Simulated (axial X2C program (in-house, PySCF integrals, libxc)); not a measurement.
**FrBe: relativistic diatomic calculation**

System: FrBe, single determinant with Ω = 1/2.
Method: PBE0, two-component X2C with atomic mean-field Coulomb and Gaunt terms, Fr dyall-cv3z, Be dyall-cv3z (cores contracted) (axial X2C program (in-house, PySCF integrals, libxc)).

**The input**
```
{"zs": [87, 4], "q": 0, "bas": ["dyall-cv3z", "dyall-cv3z"], "levels": ["PBE0", "HF", "PW91"], "cc": true, "r0": 3.25, "thr": -2.0, "nmax": 90, "npts": 10, "nst": 2, "ntry": 6}
```

The line is the task of a batch: nuclear charges, charge, bases, the levels to run, a first guess of the distance and further settings. This report covers PBE0 with spin-orbit coupling. The log is that of the reference distance 3.787 Å, started from orbitals converged before.

The run was one of a batch that the task file lists, launched with:
```bash
python <driver script> task.json out
```

**Output**
```
two-component X2C + atomic mean field  PBE0
basis functions 235  fitting functions 1175  grid points 5087
iter        total energy     max residual
   1     -24295.257102999     6.45e-06
   2     -24295.257103003     3.89e-06
   3     -24295.257103004     2.87e-06
converged
one-electron -33159.86987816  Coulomb 9282.61720543  exact exchange -108.73724855  xc functional -332.92154692  nuclear repulsion 48.62785038  atomic mean-field constant -24.97348519
```

**The points of the curve**

| R (Å) | E (hartree) | dipole (D; origin at the first atom, positive when the second is positive) | highest filled (eV) | lowest empty (eV) |
| --- | --- | --- | --- | --- |
| 3.295 | −24295.253251 | −3.56 | −2.79 | −1.16 |
| 3.446 | −24295.255606 | −3.71 | −2.80 | −1.19 |
| 3.560 | −24295.256566 | −3.78 | −2.81 | −1.22 |
| 3.673 | −24295.257022 | −3.82 | −2.82 | −1.24 |
| 3.787 | −24295.257103 | −3.82 | −2.83 | −1.27 |
| 3.920 | −24295.256871 | −3.80 | −2.84 | −1.30 |
| 4.052 | −24295.256403 | −3.74 | −2.85 | −1.32 |
| 4.223 | −24295.255601 | −3.62 | −2.86 | −1.36 |
| 4.431 | −24295.254502 | −3.43 | −2.86 | −1.39 |
| 4.734 | −24295.252928 | −3.07 | −2.86 | −1.42 |

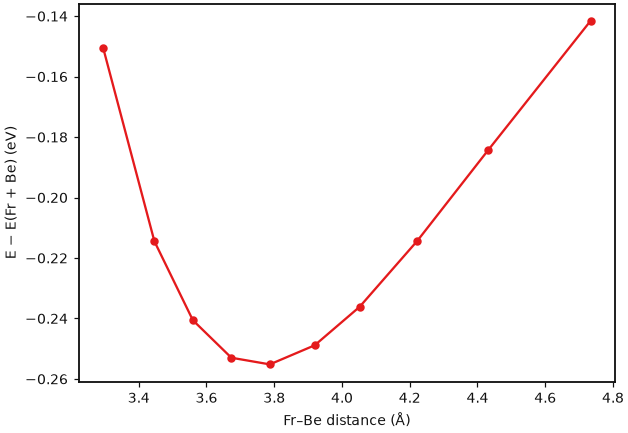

**Figure 1.** Energy at 10 bond lengths, for one set of occupations held fixed; the line joins the points. A polynomial of degree 6 through 9 points gives rₑ = 3.760 Å, ωₑ = 137.5 cm⁻¹, ωₑxₑ = 2.0 cm⁻¹ and Bₑ = 0.1377 cm⁻¹. The minimum lies 0.26 eV below Fr + Be, each computed as one determinant at the same level.

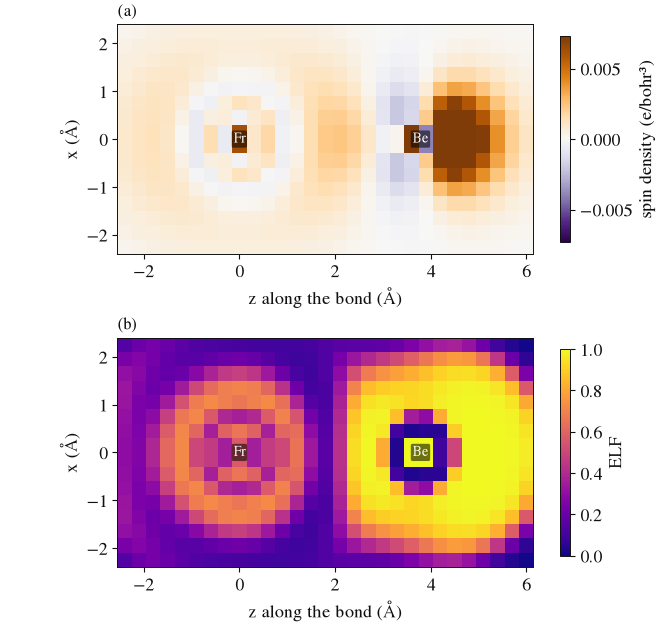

**Figure 2.** (a) spin density; (b) electron localisation function, in a plane that holds the axis, at 3.79 Å, on points 0.3 Å apart (one half computed, the other mirrored); the structure near the nuclei is finer than these points.

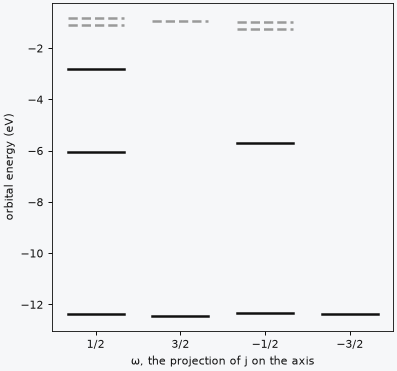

**Figure 3.** Orbital energies near the frontier at 3.79 Å, filled (solid) and empty (dashed). The highest filled spinor (1/2; 54 % Fr s, 41 % Be p) lies at −2.83 eV, the lowest empty one (−1/2; 68 % Fr s, 23 % Be p) at −1.27 eV.

**Summary**

- outcome: converged
- bond length rₑ: 3.760 Å
- ωₑ: 137.5 cm⁻¹
- energy at the minimum: −24295.25711 hartree
- depth below the fragments: 0.26 eV
- hardware: 1 thread of Arm Neoverse V1, 24 GiB of memory available, shared host
- wall time: 14 s
